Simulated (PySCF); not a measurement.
**C$_{5}$H$_{10}$O: NMR shielding calculation**

C$_{5}$H$_{10}$O (2-methyl-3-buten-1-ol), SMILES C=C[C@H](C)CO, computed with GIAO KT3/pcSseg-1 NMR shielding, non-relativistic, gas phase (PySCF 2.14.0).

The geometry comes from this level: GFN2-xTB, MD frame at 6225 fs, 400 K. Figures and captions count atoms from 1; the log counts them from 0 in places.

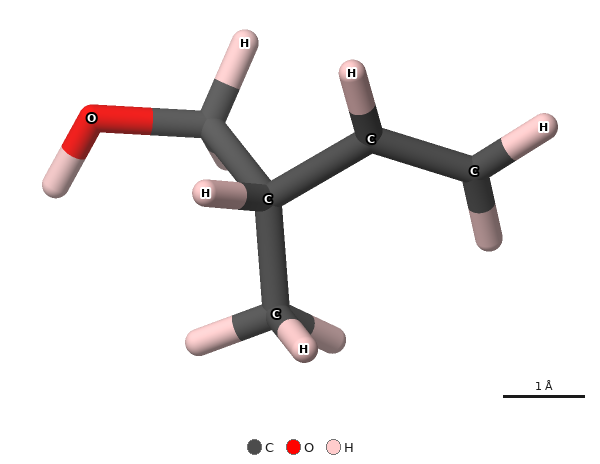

Fig. 1: The structure as given in the input (stick view, seen at a tilt). Bond lengths as drawn: C–C 1.36 to 1.59 Å, C–H 1.05 to 1.15 Å, C–O 1.46 Å and H–O 1.02 Å.

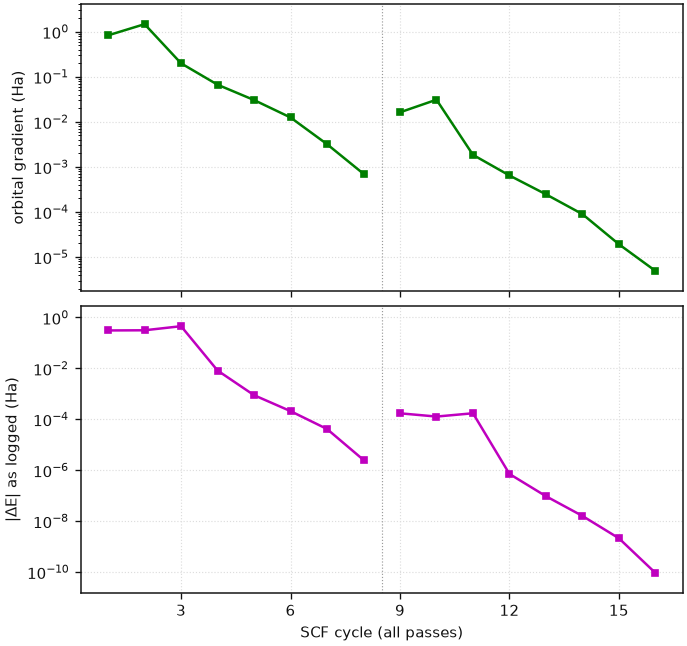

Fig. 2: Convergence of the self-consistent field: orbital gradient and size of the energy change against the SCF cycle. The dotted line marks the change from a coarse to the final integration grid. The first 8 cycles use a coarse grid, the final grid takes over at cycle 9, and the field converges after 16 cycles in all.

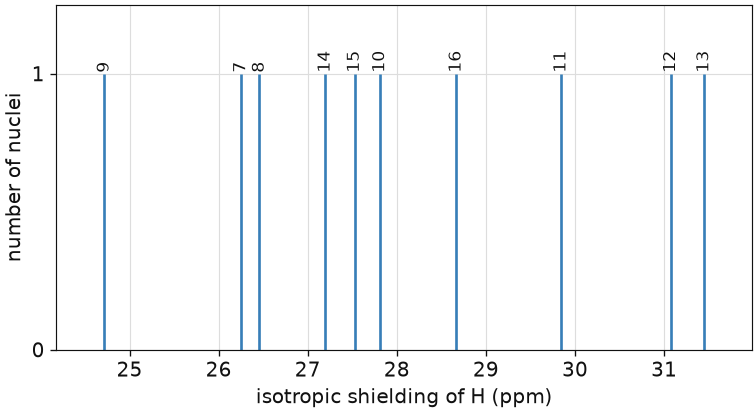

Fig. 3: Isotropic shieldings of the hydrogen nuclei in this fixed geometry, labelled by atom number; shielding grows to the right, so chemical shift grows to the left. The least shielded is H9 (24.7 ppm), the most shielded H13 (31.4 ppm).

The input and output of the run follow.

Input file:
```
{"job": {"kind": "nmr", "xc": "KT3", "basis": "pcSseg-1", "pop": false}, "charge": 0, "multiplicity": 1}
C     -1.783161     3.984005     5.534060
C     -1.089735     2.845564     5.242056
C     -1.680611     1.662107     4.406512
C     -2.734451     1.960772     3.442100
C     -1.920497     0.415853     5.363445
O     -1.417972    -0.831061     4.781832
H     -2.835129     4.081606     5.253146
H     -1.411952     4.757746     6.164218
H     -0.051761     2.709263     5.495942
H     -0.801200     1.268282     3.778990
H     -2.261933     2.718433     2.779997
H     -2.970616     1.069102     2.921963
H     -3.632665     2.394538     3.772943
H     -3.035981     0.323331     5.612819
H     -1.423481     0.604065     6.327692
H     -2.108658    -1.205990     4.135014
```

The first line tells a small driver script what to run in PySCF; the rest is the geometry in Å.

Launch command:
```bash
OMP_NUM_THREADS=1 python <driver script> task.json out
```

Log:
```
coarse grid: 12720 points
cycle   1  E = -275.6909525413  dE =  3.091e-01  |g| = 8.244e-01  |ddm| = 3.383e+00
cycle   2  E = -275.3773969819  dE =  3.136e-01  |g| = 1.460e+00  |ddm| = 2.330e+00
cycle   3  E = -275.8312336858  dE = -4.538e-01  |g| = 1.975e-01  |ddm| = 1.804e+00
cycle   4  E = -275.8394463147  dE = -8.213e-03  |g| = 6.630e-02  |ddm| = 2.398e-01
cycle   5  E = -275.8403274949  dE = -8.812e-04  |g| = 3.029e-02  |ddm| = 7.849e-02
cycle   6  E = -275.8405356742  dE = -2.082e-04  |g| = 1.243e-02  |ddm| = 3.348e-02
cycle   7  E = -275.8405769512  dE = -4.128e-05  |g| = 3.180e-03  |ddm| = 1.215e-02
cycle   8  E = -275.8405794567  dE = -2.506e-06  |g| = 7.004e-04  |ddm| = 3.214e-03
final grid: 120968 points
cycle   9  E = -275.8731808491  dE = -1.708e-04  |g| = 1.618e-02  |ddm| = 5.037e-02
cycle  10  E = -275.8730535885  dE =  1.273e-04  |g| = 3.081e-02  |ddm| = 3.595e-02
cycle  11  E = -275.8732250555  dE = -1.715e-04  |g| = 1.844e-03  |ddm| = 2.525e-02
cycle  12  E = -275.8732257610  dE = -7.054e-07  |g| = 6.424e-04  |ddm| = 2.131e-03
cycle  13  E = -275.8732258552  dE = -9.420e-08  |g| = 2.458e-04  |ddm| = 8.202e-04
cycle  14  E = -275.8732258710  dE = -1.579e-08  |g| = 8.932e-05  |ddm| = 2.793e-04
cycle  15  E = -275.8732258731  dE = -2.088e-09  |g| = 1.917e-05  |ddm| = 7.800e-05
cycle  16  E = -275.8732258731  dE = -9.084e-11  |g| = 4.921e-06  |ddm| = 2.174e-05
converged SCF energy = -275.8732258731

GIAO shielding tensors (ppm)
atom      isotropic    diamagn.    paramagn.     s11        s22        s33       span
  0 C       71.626     244.129    -172.503    -35.112     79.558    170.433    205.544
  1 C       36.898     255.628    -218.731    -74.834     38.091    147.436    222.270
  2 C      125.138     255.441    -130.302     97.828    134.524    143.063     45.235
  3 C      173.321     254.861     -81.540    160.772    171.376    187.816     27.044
  4 C      102.857     236.034    -133.177     70.374     97.230    140.968     70.594
  5 O      237.867     397.665    -159.798    205.814    236.719    271.068     65.254
  6 H       26.249      28.934      -2.685     23.112     24.923     30.710      7.598
  7 H       26.458      23.004       3.454     23.633     26.162     29.580      5.947
  8 H       24.716      31.531      -6.815     22.358     23.993     27.798      5.440
  9 H       27.809      38.672     -10.862     25.531     26.694     31.203      5.672
 10 H       29.843      38.832      -8.989     25.392     27.694     36.444     11.053
 11 H       31.074      39.545      -8.471     26.627     30.275     36.319      9.692
 12 H       31.448      33.213      -1.765     27.811     29.635     36.897      9.086
 13 H       27.196      23.575       3.621     23.501     27.857     30.231      6.731
 14 H       27.525      25.216       2.309     23.050     29.650     29.875      6.825
 15 H       28.667      33.027      -4.360     21.792     27.071     37.137     15.345
```

Key numbers:

```json
{"quantity": "outcome", "value": "converged"}
{"quantity": "total energy", "value": "−275.873226 hartree"}
{"quantity": "HOMO", "value": "−6.02 eV"}
{"quantity": "LUMO", "value": "−0.87 eV"}
{"quantity": "dipole moment", "value": "1.47 D"}
{"quantity": "isotropic shielding, C", "value": "36.9 to 173.3 ppm"}
{"quantity": "isotropic shielding, O", "value": "237.9 ppm"}
{"quantity": "isotropic shielding, H", "value": "24.7 to 31.4 ppm"}
{"quantity": "hardware", "value": "1 CPU thread, shared host"}
{"quantity": "wall time", "value": "24 s"}
{"quantity": "peak memory", "value": "0.53 GiB"}
```

Hardware: one thread of Arm Neoverse V1. The machine was shared with other jobs.
